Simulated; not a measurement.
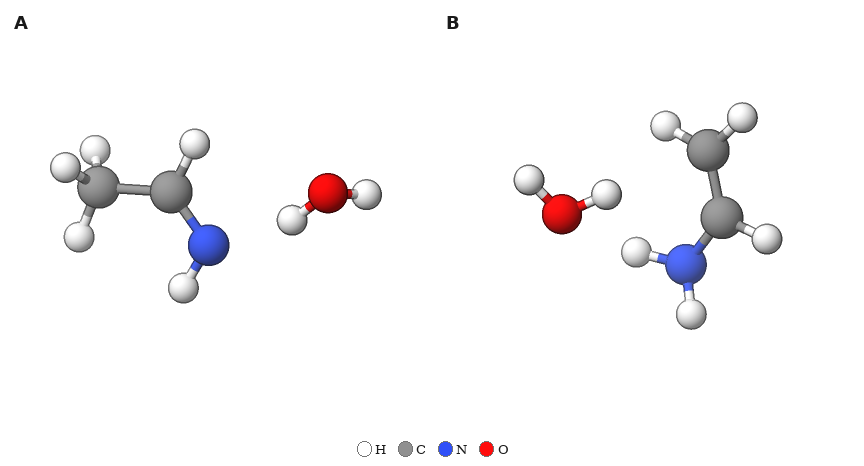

2 stationary structures of one formula. Geometries: PBE0-D4/def2-TZVP. Electronic energies: CCSD(T)/CBS (MP2 limit from def2-TZVPP and def2-QZVPP plus CCSD(T) − MP2), without zero-point energy. Each is one conformer, not always the lowest.

**Rank them by energy, lowest first.**

A is lowest (a minimum); B lies 4.6 kcal/mol above it (a minimum).

Give E(B) − E(A) in kcal/mol at these levels too: B97M-V/def2-TZVPP; SPW92 (LDA)/def2-TZVPP; direct RPA on PBE orbitals (frozen core)/def2-TZVPP; PBE0-D4/def2-TZVP; RHF-MP2 (frozen core)/def2-QZVPP; PBE-D4/def2-TZVPP; RHF-CCSD(T) (frozen core)/def2-TZVPP; r2SCAN0-D4/def2-TZVPP.

| level | E(B) − E(A) (kcal/mol) |
| --- | --- |
| B97M-V/def2-TZVPP | +3.7 |
| SPW92 (LDA)/def2-TZVPP | +0.4 |
| direct RPA on PBE orbitals (frozen core)/def2-TZVPP | +6.3 |
| PBE0-D4/def2-TZVP | +3.3 |
| RHF-MP2 (frozen core)/def2-QZVPP | +4.0 |
| PBE-D4/def2-TZVPP | +2.9 |
| RHF-CCSD(T) (frozen core)/def2-TZVPP | +5.3 |
| r2SCAN0-D4/def2-TZVPP | +2.6 |

Timing: 16 of the runs behind this (inputs of 11 atoms) took 0.85 to 82 s of wall time each (median 5.1 s), on 4 threads (processor not recorded). Of these: PBE-D4/def2-TZVPP (2 runs), 1.4 s each; CCSD(T)/def2-TZVPP (2 runs), 82 s each. The times give a sense of scale, and aren't a controlled comparison. The program was a development build.
